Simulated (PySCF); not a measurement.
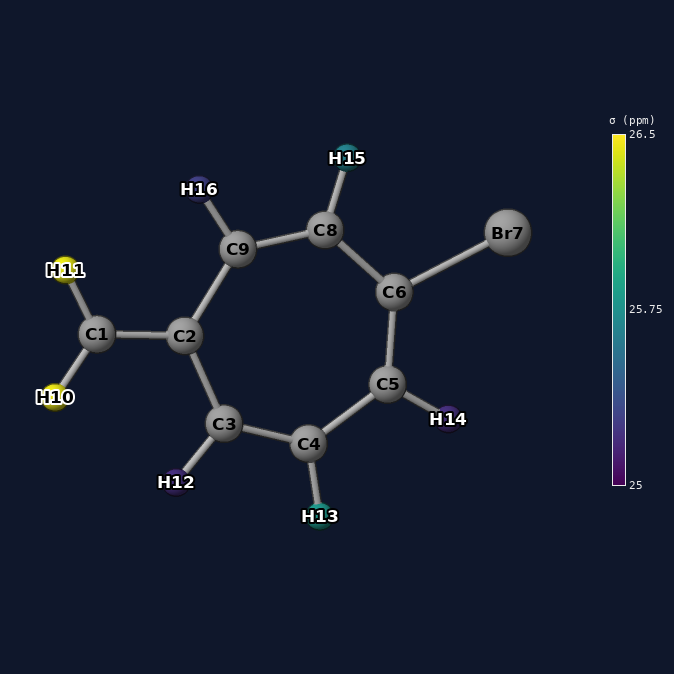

Atoms are coloured by their isotropic NMR shieldings (H only, the others grey). Computed geometry: PBE0-D3(BJ)/def2-SVP optimisation. No frequency run is at hand to confirm it as a minimum. Method: GIAO PBE0/pcSseg-1 NMR shielding, non-relativistic, IEF-PCM acetonitrile (PySCF 2.14.0).

List the isotropic NMR shieldings of the H atoms.

```tsv
atom	σ (ppm)
H10	26.45
H11	26.44
H12	25.21
H13	25.79
H14	25.21
H15	25.67
H16	25.29
```

Timing: the PBE0/pcSseg-1 NMR shielding run behind this (16 atoms in its input) took 70 s of wall time on one thread (processor not recorded).
